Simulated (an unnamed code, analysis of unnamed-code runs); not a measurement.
## Core levels around Cr_Li in LiF (Fm-3m)

Aim: core-level binding energies of the atoms next to Cr_Li in LiF (Fm-3m), against far atoms. Model: a cell of 64 host atoms with 1 Li taken out and 1 Cr put in, relaxed beforehand.

Main program and level: unnamed code; plane-wave PAW DFT, LDA+U; single point of a charged defect supercell with a full core hole on one atom.

### Step 1. The structure

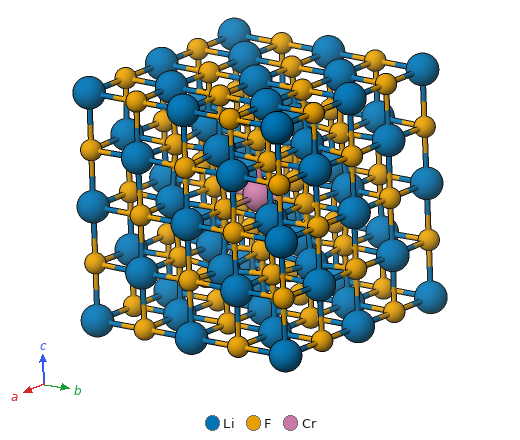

Start, viewed slightly off an axis; lithium blue, fluorine orange, chromium pink. Some periodic images of atoms are drawn too.

The cell holds 64 atoms: 31 Li, 32 F and 1 Cr. Its edges and angles: a = 7.818 Å, b = 7.818 Å, c = 7.818 Å, α = 90.0°, β = 90.0°, γ = 90.0°. It derives from LiF (space group Fm-3m). Nearest the centre at fractional (0.500, 0.500, 0.500): Cr57 at 0.01 Å, F53 at 1.88 Å, F31 at 1.88 Å, F62 at 1.88 Å, F46 at 1.89 Å, F63 at 1.89 Å, F61 at 1.89 Å, Li19 at 2.90 Å. The cell carries charge +2.

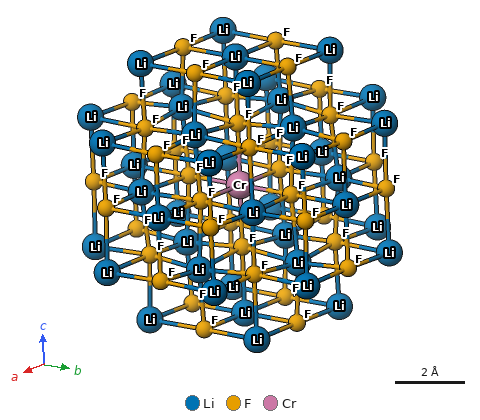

The atoms within 5 Å of the centre.

The cell's shortest repeat is 7.8 Å.

### Step 2. A core hole on one atom

The cell is charged (+2), so each hole is a run of its own, at one more unit of charge.

File core.qp2_M3.F_a/input.yaml:

```yaml
crystal:
  lattice:
    - [7.81776848, 0.0, 0.0]
    - [0.0, 7.81776848, 0.0]
    - [0.0, 0.0, 7.81776848]
  atoms:
    - { symbol: Li, position: [0.00069007, -0.00030055, 0.00112062] }
    - { symbol: Li, position: [0.00067405, 0.24699811, 0.24842148] }
    - { symbol: Li, position: [0.24798918, -0.00024631, 0.2484336] }
    - { symbol: Li, position: [0.24797451, 0.24698252, 0.00112328] }
    - { symbol: F, position: [0.00070876, -0.00026086, 0.25267938] }
    - { symbol: F, position: [0.00070625, 0.25126398, 0.00113255] }
    - { symbol: F, position: [0.25224017, -0.00027806, 0.00116604] }
    - { symbol: F, position: [0.25362407, 0.25262066, 0.25408623] }
    - { symbol: Li, position: [0.00068019, -0.00030833, 0.50119839] }
    - { symbol: Li, position: [0.00071428, 0.24701031, 0.7538589] }
    - { symbol: Li, position: [0.2480111, -0.00030361, 0.75388357] }
    - { symbol: Li, position: [0.23737351, 0.2363356, 0.50115784] }
    - { symbol: F_a, position: [0.00073378, -0.00027729, 0.74963389] }
    - { symbol: F, position: [0.00068776, 0.25244326, 0.50116146] }
    - { symbol: F, position: [0.25342312, -0.00029533, 0.50115264] }
    - { symbol: F, position: [0.25364542, 0.25263312, 0.74821609] }
    - { symbol: Li, position: [0.00071529, 0.49973773, 0.00111743] }
    - { symbol: Li, position: [0.00072759, 0.75246531, 0.24842812] }
    - { symbol: Li, position: [0.23732598, 0.49971344, 0.23776532] }
    - { symbol: Li, position: [0.2480038, 0.75244644, 0.00114293] }
    - { symbol: F, position: [0.00071965, 0.49970949, 0.25385402] }
    - { symbol: F, position: [0.00071177, 0.74817905, 0.00114659] }
    - { symbol: F, position: [0.25344264, 0.49971324, 0.00114798] }
    - { symbol: F, position: [0.25361411, 0.74682601, 0.25406609] }
    - { symbol: Li, position: [0.00071852, 0.49972668, 0.50115077] }
    - { symbol: Li, position: [0.00068785, 0.75244398, 0.75385569] }
    - { symbol: Li, position: [0.23737484, 0.49970945, 0.76448707] }
    - { symbol: Li, position: [0.23732792, 0.76306655, 0.50116016] }
    - { symbol: F, position: [0.00072831, 0.4997111, 0.74838874] }
    - { symbol: F, position: [0.00069465, 0.7469958, 0.50116199] }
    - { symbol: F, position: [0.25959364, 0.49974222, 0.50109695] }
    - { symbol: F, position: [0.25362916, 0.74679228, 0.74824923] }
    - { symbol: Li, position: [0.50073454, -0.00028087, 0.00109545] }
    - { symbol: Li, position: [0.50070045, 0.23633938, 0.23777683] }
    - { symbol: Li, position: [0.7534414, -0.00028574, 0.24842211] }
    - { symbol: Li, position: [0.7534312, 0.24699991, 0.00110436] }
    - { symbol: F, position: [0.50071724, -0.0002695, 0.25385959] }
    - { symbol: F, position: [0.5007169, 0.25243742, 0.0011275] }
    - { symbol: F, position: [0.74918732, -0.00028192, 0.00113953] }
    - { symbol: F, position: [0.74779707, 0.25264633, 0.2540553] }
    - { symbol: Li, position: [0.50070611, -0.00027066, 0.50115768] }
    - { symbol: Li, position: [0.50071369, 0.2364278, 0.76445978] }
    - { symbol: Li, position: [0.75340834, -0.0002777, 0.75384235] }
    - { symbol: Li, position: [0.76406414, 0.23638684, 0.50112385] }
    - { symbol: F, position: [0.50069414, -0.00029483, 0.74839952] }
    - { symbol: F, position: [0.50068278, 0.25861721, 0.50115267] }
    - { symbol: F, position: [0.7479721, -0.00029081, 0.50115068] }
    - { symbol: F, position: [0.74779442, 0.25263387, 0.74822675] }
    - { symbol: Li, position: [0.50073078, 0.49971508, 0.00118325] }
    - { symbol: Li, position: [0.50071017, 0.76309603, 0.23780732] }
    - { symbol: Li, position: [0.76408653, 0.49973559, 0.23777209] }
    - { symbol: Li, position: [0.75341819, 0.75244054, 0.00113582] }
    - { symbol: F, position: [0.50070845, 0.49968318, 0.25999961] }
    - { symbol: F, position: [0.50072206, 0.74699252, 0.00115238] }
    - { symbol: F, position: [0.74797701, 0.49972236, 0.00112172] }
    - { symbol: F, position: [0.74781385, 0.74680042, 0.25405441] }
    - { symbol: Cr, position: [0.50068556, 0.49971439, 0.50109341], spin: 3.0 }
    - { symbol: Li, position: [0.50072162, 0.7630135, 0.76445577] }
    - { symbol: Li, position: [0.76404444, 0.49971518, 0.76446792] }
    - { symbol: Li, position: [0.76401124, 0.76303615, 0.50113359] }
    - { symbol: F, position: [0.50067343, 0.49973023, 0.74220623] }
    - { symbol: F, position: [0.50072567, 0.74081555, 0.50108337] }
    - { symbol: F, position: [0.74179032, 0.49972657, 0.5011329] }
    - { symbol: F, position: [0.74779238, 0.7468045, 0.74824206] }
total_charge: 3
basis:
  ecutwfc: 420
  xc_grid: 2
hamiltonian:
  xc: lda
  hubbard: { sites: [{ species: Cr, l: d, u_eff: 2.0 }] }
  pseudopotentials: { kind: paw, core_hole: { F_a: "1s" } }
kpoints:
  mp_grid: { grid: [1, 1, 1] }
magnetization:
  spin_polarized: true
  initial_magnetization: 3
  spin_locking: { lock_magnetization: hard }
scf:
  occupations: { method: fermi_dirac, width: 0.01 }
  max_iter: 60
output: {}
```

On the command line:

```
> dft run input.yaml --threads 4 --pin off --max-ram 7536MiB --backend cpu --events-out ev --progress --plain --runs-dir out
```

Numbers of over 12 decimals in the logs are rounded to 6 here.

The program printed:

```text
[... repeated set-up lines and file paths are left out, and long positions are rounded to six places ...]
Li: projections on atomic orbitals take those of the free atom 1s2 2s1, of charge +0.00 (hamiltonian.pseudopotentials.projection_atoms); the dataset's partial waves leave at most 8.9e-11 of an orbital's norm unspanned inside its sphere
F: projections on atomic orbitals take those of the free atom [He] 2s2 2p5, of charge +0.00 (hamiltonian.pseudopotentials.projection_atoms); the dataset's partial waves leave at most 1.6e-8 of an orbital's norm unspanned inside its sphere
F_a: projections on atomic orbitals take those of the free atom [1s1] 2s2 2p6, of charge +0.00 (hamiltonian.pseudopotentials.projection_atoms); the dataset's partial waves leave at most 1.9e-8 of an orbital's norm unspanned inside its sphere
Cr: projections on atomic orbitals take those of the free atom [Ne] 3s2 3p6 3d5 4s1, of charge +0.00 (hamiltonian.pseudopotentials.projection_atoms); the dataset's partial waves leave at most 7.0e-7 of an orbital's norm unspanned inside its sphere
Engine: dft, aarch64-unknown-linux-gnu
Pseudopotentials: kind: paw
Pseudopotential: Li, paw, valence charge 3, recommended cutoff 420 eV (normal), Li.paw
Pseudopotential: F, paw, valence charge 7, recommended cutoff 420 eV (normal), F.paw
Pseudopotential: F_a, paw, valence charge 8, recommended cutoff 420 eV (normal), F.paw, 1s core hole on 1 atom (core spin parallel to the valence's): core energy change +882.738952 eV an atom, in the total energy; [...]
Pseudopotential: Cr, paw, valence charge 14, recommended cutoff 420 eV (normal), Cr.paw
Several datasets of one element share the cell: F, F_a
Functional definition: SPW92
  exchange = slater_x
  correlation = pw_c
Crystal: 64 atoms, lattice volume = 477.802 Å³
Basis set: ecut = 420 eV, 9315 PW (Γ), exchange–correlation on 108×108×108 points (8 copies of the dense FFT grid, shifted against one another)
Bands: 230, of which v1, the nominal top of the filled ones, is band 165 counted from 1 (164 counted from 0)
Symmetry: 1 space group operations
Space group: P1 (ITA 1), of the structure as read, at distance tolerance 7.8e-5 Å
Magnetic group: BNS 1.1 (UNI 1), of the structure as read, at distance tolerance 7.8e-5 Å
k-points: 1
Non-local potential: Li, projectors of the file, l = 0: 3, l = 1: 2, l = 2: 1
Non-local potential: F, projectors of the file, l = 0: 2, l = 1: 2, l = 2: 1
Non-local potential: F_a, projectors of the file, l = 0: 2, l = 1: 2, l = 2: 1
Non-local potential: Cr, projectors of the file, l = 0: 3, l = 1: 2, l = 2: 3, l = 3: 1
PAW form: soft (Blöchl's): semilocal exchange-correlation on the pseudo side does not see the compensation charge
PAW frozen core: F, regenerated for the run's functional, and the local potential with it (the file was generated under x = pbe(κ = 0.804, μ = 0.219515), c = pbe(β = 0.066725))
PAW frozen core: F_a, regenerated for the run's functional, and the local potential with it (the file was generated under x = pbe(κ = 0.804, μ = 0.219515), c = pbe(β = 0.066725))
PAW frozen core: Cr, regenerated for the run's functional, and the local potential with it (the file was generated under x = pbe(κ = 0.804, μ = 0.219515), c = pbe(β = 0.066725))
PAW one-centre angular grid: Li, 110 points (default); XC on 64 Gauss nodes
PAW one-centre angular grid: F, 110 points (default); XC on 64 Gauss nodes
PAW one-centre angular grid: F_a, 110 points (default); XC on its mesh's 2523 points in the sphere
PAW one-centre angular grid: Cr, 590 points (default); XC on 64 Gauss nodes
Initial density: superposition of atomic densities (chi_scale 0.1, normalization cell, long waves kept (reshape's long-wave potential 0.41 eV rms))
Starting moments: Σ|m| = 3 μB on 1 of 64 sites
Initial wavefunctions: pseudopotential atomic-orbital guess
Functional: x = slater, c = lda
SCF iter   1: F=—  HF=-34431.688259 eV  |F-HF|=—  |Δ(HF+E_count)|=         —  Δρ=1.32e-1 (↑7.44e-2 ↓1.32e-1)  dr2=2.40e2  dr2_m=4.83e0  M=3.000 μB ∫|m|=3.444 μB  β_m=0.30  ethr=3.10e-3  ⟨swp⟩=6.0  Hψ=1856  notcnv=0  defer=30
preconditioner: auto → Resta (q_TF=auto, 2.564 Å⁻¹)  ε∞=3.0  [insulator: Δε(μ)=0.028 eV  Ē_g=19.451 eV  σ=0.010 eV  W_gap=0.59  n_scr=146 (ndim 8)  ℏωp=27.3 eV  f_vac=0.000  D(μ)=76.49/eV (n_scr^D=1236)  ε∞_Penn≈3.0]
spin=Collinear: Resta preconditioning applied to the charge; magnetization (m = ρ↑ − ρ↓) channel mixes plain (no charge-response kernel on spin).
SCF iter   2: F=—  HF=-34421.047168 eV  |F-HF|=—  |Δ(HF+E_count)|=    1.06e1  Δρ=4.47e-2 (↑4.47e-2 ↓4.01e-2)  dr2=2.85e1  dr2_m=5.21e-1  M=3.000 μB ∫|m|=3.323 μB  β_m=0.27  ethr=3.10e-3  ⟨swp⟩=4.0  Hψ=1025  notcnv=0  defer=117
SCF iter   3: F=—  HF=-34416.218573 eV  |F-HF|=—  |Δ(HF+E_count)|=    4.83e0  Δρ=2.74e-2 (↑2.54e-2 ↓2.74e-2)  dr2=1.12e1  dr2_m=3.24e-1  M=3.000 μB ∫|m|=3.360 μB  β_m=0.63  ethr=3.10e-3  ⟨swp⟩=3.5  Hψ=840  notcnv=0  defer=119
SCF iter   4: F=—  HF=-34414.465502 eV  |F-HF|=—  |Δ(HF+E_count)|=    1.75e0  Δρ=8.62e-3 (↑8.62e-3 ↓8.18e-3)  dr2=1.28e0  dr2_m=4.16e-3  M=3.000 μB ∫|m|=3.430 μB  β_m=0.71  ethr=3.10e-3  ⟨swp⟩=3.0  Hψ=870  notcnv=0  defer=122
SCF iter   5: F=—  HF=-34414.144848 eV  |F-HF|=—  |Δ(HF+E_count)|=   3.21e-1  Δρ=7.17e-3 (↑3.06e-3 ↓7.17e-3)  dr2=5.38e-1  dr2_m=3.45e-2  M=3.000 μB ∫|m|=3.446 μB  β_m=0.69  ethr=3.88e-4  ⟨swp⟩=2.5  Hψ=869  notcnv=0  defer=122
SCF iter   6: F=—  HF=-34414.080583 eV  |F-HF|=—  |Δ(HF+E_count)|=   6.43e-2  Δρ=4.60e-3 (↑1.09e-3 ↓4.60e-3)  dr2=1.91e-1  dr2_m=1.88e-2  M=3.000 μB ∫|m|=3.429 μB  β_m=0.85  ethr=1.63e-4  ⟨swp⟩=2.0  Hψ=542  notcnv=0  defer=122
SCF iter   7: F=—  HF=-34414.058112 eV  |F-HF|=—  |Δ(HF+E_count)|=   2.25e-2  Δρ=2.72e-3 (↑9.69e-4 ↓2.72e-3)  dr2=7.97e-2  dr2_m=4.94e-3  M=3.000 μB ∫|m|=3.407 μB  β_m=0.86  ethr=5.82e-5  ⟨swp⟩=2.5  Hψ=444  notcnv=0  defer=122
SCF iter   8: F=—  HF=-34414.045660 eV  |F-HF|=—  |Δ(HF+E_count)|=   1.25e-2  Δρ=1.50e-3 (↑3.51e-4 ↓1.50e-3)  dr2=2.21e-2  dr2_m=1.75e-3  M=3.000 μB ∫|m|=3.395 μB  β_m=0.78  ethr=2.42e-5  ⟨swp⟩=2.5  Hψ=543  notcnv=0  defer=122
SCF iter   9: F=—  HF=-34414.042028 eV  |F-HF|=—  |Δ(HF+E_count)|=   3.63e-3  Δρ=8.12e-4 (↑1.62e-4 ↓8.12e-4)  dr2=6.52e-3  dr2_m=5.81e-4  M=3.000 μB ∫|m|=3.389 μB  β_m=0.89  ethr=6.71e-6  ⟨swp⟩=2.0  Hψ=443  notcnv=0  defer=122
SCF iter  10: F=—  HF=-34414.040433 eV  |F-HF|=—  |Δ(HF+E_count)|=   1.60e-3  Δρ=8.72e-5 (↑7.97e-5 ↓8.72e-5)  dr2=6.76e-5  dr2_m=3.70e-7  M=3.000 μB ∫|m|=3.380 μB  β_m=0.77  ethr=1.98e-6  ⟨swp⟩=2.5  Hψ=742  notcnv=0  defer=122
SCF iter  11: F=—  HF=-34414.041535 eV  |F-HF|=—  |Δ(HF+E_count)|=   1.10e-3  Δρ=2.06e-5 (↑2.06e-5 ↓1.85e-5)  dr2=5.55e-6  dr2_m=8.44e-8  M=3.000 μB ∫|m|=3.380 μB  β_m=0.78  ethr=2.05e-8  ⟨swp⟩=2.0  Hψ=692  notcnv=0  defer=122
SCF iter  12: F=—  HF=-34414.041535 eV  |F-HF|=—  |Δ(HF+E_count)|=   6.03e-7  Δρ=8.85e-6 (↑8.85e-6 ↓6.12e-6)  dr2=7.94e-7  dr2_m=2.48e-8  M=3.000 μB ∫|m|=3.379 μB  β_m=0.86  ethr=1.69e-9  ⟨swp⟩=2.0  Hψ=632  notcnv=0  defer=122
SCF iter  13: F=—  HF=-34414.041535 eV  |F-HF|=—  |Δ(HF+E_count)|=   4.51e-8  Δρ=6.18e-6 (↑6.09e-6 ↓6.18e-6)  dr2=3.93e-7  dr2_m=2.54e-9  M=3.000 μB ∫|m|=3.380 μB  β_m=0.74  ethr=2.41e-10  ⟨swp⟩=2.0  Hψ=634  notcnv=0  defer=122
SCF iter  14: F=-34414.041535 eV  HF=-34414.041535 eV  |F-HF|=2.26e-9  |Δ(HF+E_count)|=   1.13e-7  Δρ=6.56e-7 (↑6.56e-7 ↓5.00e-7)  dr2=3.96e-9  dr2_m=2.28e-10  M=3.000 μB ∫|m|=3.380 μB  ethr=3.04e-11  ⟨swp⟩=1.0  Hψ=1063  notcnv=0
SCF 1 converged in 14 iterations: F = -34414.041535 eV  dr2 = 3.96e-9
  greatest PAW one-centre occupation: 1.000 electrons in one spin orbital (limit 2), on the Li atom at site 27 (counted from 0), in its partial waves of l = 0
SCF converged after 14 iterations
Stability checked in part: among states of this total moment the steps that led to this state did not find it unstable. No probe was made; neither looks for a lower state of another moment (fixed_total_moment; see scf.lower_state_search)
Magnetization: 3.0000 μB (166.0000 up, 163.0000 down)
Absolute magnetization: 3.3936 μB (∫|ρ↑−ρ↓|, with the PAW one-centre terms)
Spin contamination: 0.0194 ħ² per cell (⟨S²⟩ above its minimum at these occupations)
Per-site moments (μB) at R_I (Å): [(-0.000927592, 0.811002), (-3.7411422610851204e-6, 0.797486), (-3.750914673289242e-6, 0.797514), [... 61 left out ...]
Free energy (F): -34414.041535 eV
Harris-Foulkes:  -34414.041535 eV  (|F-HF|=2.26e-9)
Internal energy: -34414.041535 eV  (E = F + TS)
E sigma→0 (E₀):  -34414.041535 eV
Fermi energy:    5.362307 (↑ 5.362307, ↓ 4.845071) eV
--- Per-component energies (eV) ---
  E_band       = -3799.202195
  E_kinetic    = 7654.281580
  E_local      = -22022.217549  (includes V_loc(G=0)·N_el)
  E_nonlocal   = 1504.150282
  E_hartree    = 7843.313763
  E_xc         = -2980.218679
  E_vxc        = -3860.717850  (∫ρ·V_xc dr)
  E_hubbard    = 1.033361  (on-site DFT+U / exact-exchange correction)
  E_vhub       = -2.178935  (the Hubbard potential's part of the band-sum identity)
  E_paw        = -7672.571697  (= ΣΔE_a)
  E_vpaw       = -2759.215345  (= ΣTr[D̂ρ^β])
  E_aug_tail   = 0.067224  (compensation charges beyond the density's cutoff)
  E_ewald      = -19628.494700
  E_core_change = 886.614880  (= ΣΔE_core)
  E_smearing   = -0.000000  (= −TS)
  E_closure    = -0.000000  (closes the sum)
  E_deformation_potential = 52.079952  (in the stress; not in F)
  Σ components = -34414.041535   (vs F -34414.041535, Δ=0.00e0)
Occupation matrices written to <dir>
```

Run time: 7.7 s. Hardware: 4 threads of Arm Neoverse V2, shared host; peak memory 0.9 GiB; 28 s of CPU time.

The column dr2 measures how far the density is from self-consistency, as an energy; F and HF (Harris–Foulkes) agree once it is small.

### Step 3. The other atoms

The same input with the label on another atom. Differences of total energies between atoms of one element are shifts of the binding energy; the hole's own image term cancels, but its interaction with the images of the charged defect depends on where it sits, and is left in.

| atom | shell | distance (Å) | shift from the farthest atom (eV) | time |
| --- | --- | --- | --- | --- |
| F53 | 1s | 1.88 | +1.35 | 7.7 s |
| F24 | 1s | 3.34 | +0.03 | 7.6 s |
| F23 | 1s | 4.35 | +0.25 | 7.8 s |
| F22 | 1s | 5.85 | -0.00 | 8.1 s |
| F13 | 1s | 5.86 | +0.00 | 7.7 s |

### Step 4. Summary of results

```
shift of F 1s on F53, 1.9 Å from the centre : +1.35 eV
shift of F 1s on F23, 4.3 Å from the centre : +0.25 eV
shift of F 1s on F24, 3.3 Å from the centre : +0.03 eV
shift of F 1s on F22, 5.8 Å from the centre : -0.00 eV
```

The largest shift is +1.35 eV, on F53: a higher binding energy, as for an atom that has lost valence charge or screens less. Total-energy differences hold the final-state screening. The far atom is only some ångströms off, so it stands for the bulk roughly; holes see their images. Limits: sampling at the zone centre alone can move energies of charged and open-shell states by tenths of an eV or more in cells of this size; the images are only 7.8 Å apart; the impurity's levels and spin depend on the U chosen (Cr d 2.0 eV).

[Logs are printed without paths, hosts, clocks, repeated set-up lines and the standing remarks that a program may print on its own settings, such as how far it seeks lower states.]

[Hosts, paths, dates, database ids (printed as entryN), source tags and the programs' standing remarks are cut or masked in the printed files.]

[For some hosts the program warned that the k-mesh of the response run may be too coarse for force constants and the static dielectric constant; such warnings are not shown here.]
